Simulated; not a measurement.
# Electrostatic potential of four layers of 1T-CaCl₂

Four layers of 1T-CaCl₂ between vacuum on both sides (PBE-D3(BJ), 12 × 12 k-points in the plane). The curve is the electrostatic potential energy of an electron, averaged over planes parallel to the surface; zero is the valence edge.

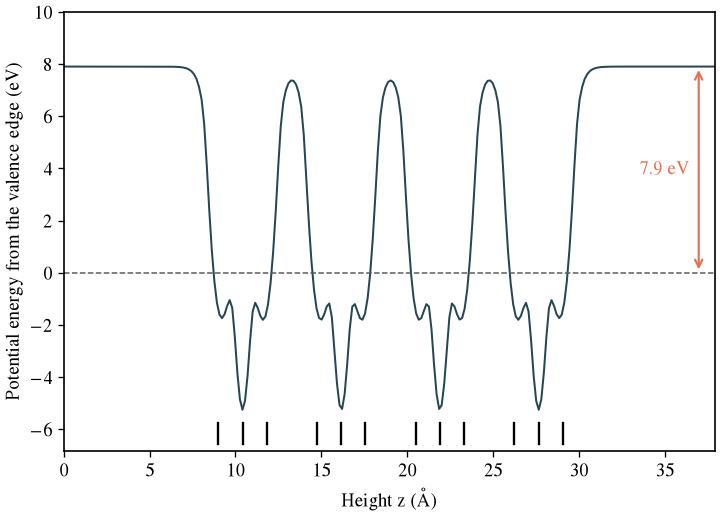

Away from the layers the potential is flat, and its height above the valence edge is the ionisation energy: 7.9 eV on both faces. The ticks at the foot mark the 12 atomic layers, 20.1 Å from the first to the last. Near the atoms the curve depends on how their cores are smoothed; only its flat parts count here. PBE puts the valence edge too high as a rule, so measured ionisation energies tend to be larger. Whether such a sheet can be made isn't tested here.

Values given without a source come from calculations.

Run time: 44 s on 4 threads of Arm Neoverse V2, shared host (SCF, bands and DOS, PBE-D3(BJ), CaCl2, 12 atoms, k-mesh 12×12×1, cutoff 420 eV).
